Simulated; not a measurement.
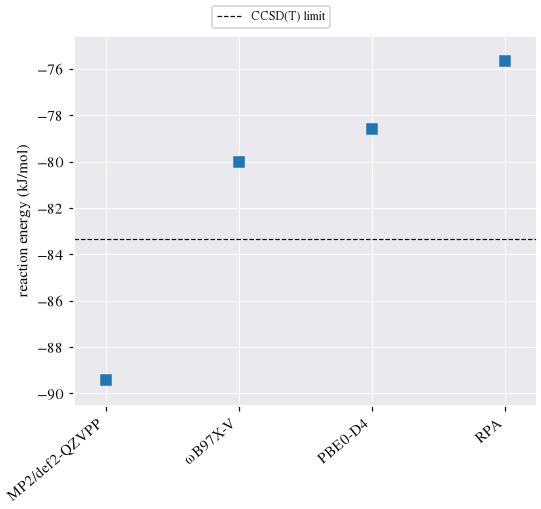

Electronic reaction energy of SiPNH₆ (N[SiH2]P) + HI (I) → SiNH₄I (N[SiH2]I) + PH₃ (P) (SMILES in brackets) at several levels (functionals in def2-TZVPP unless a basis is named), isolated molecules at PBE0-D4 triple-zeta geometries, minima by their frequencies, no zero-point or thermal terms. The line is frozen-core CCSD(T) at the basis limit (MP2 extrapolated from triple and quadruple zeta, plus CCSD(T) less MP2 in a smaller set). RPA holds a correlation term that converges slowly with the basis, so part of the distance to the limit is basis error. The distance of MP2/def2-QZVPP to the limit includes basis error. Core potentials past Kr. The limit lies 5.2 kJ/mol from CCSD(T)/def2-TZVPP, so the line itself is uncertain by a part of that.

What do zero-point energy and temperature add?

Answer. Zero-point change 6.7 kJ/mol; at 298.15 K and 1 bar the CCSD(T) limit plus thermal terms gives an enthalpy of reaction of −78.3 and a free energy of −77.1 kJ/mol (harmonic PBE0-D4 modes, ideal gas).

What range do the values span, the line included?

Answer. From −89.4 kJ/mol (MP2/def2-QZVPP) to −75.7 kJ/mol (RPA).

Caveats: outer-core shells are correlated without core-valence functions, which makes the correlated values less sure; spin-orbit coupling is left out, and with I it can shift these values.
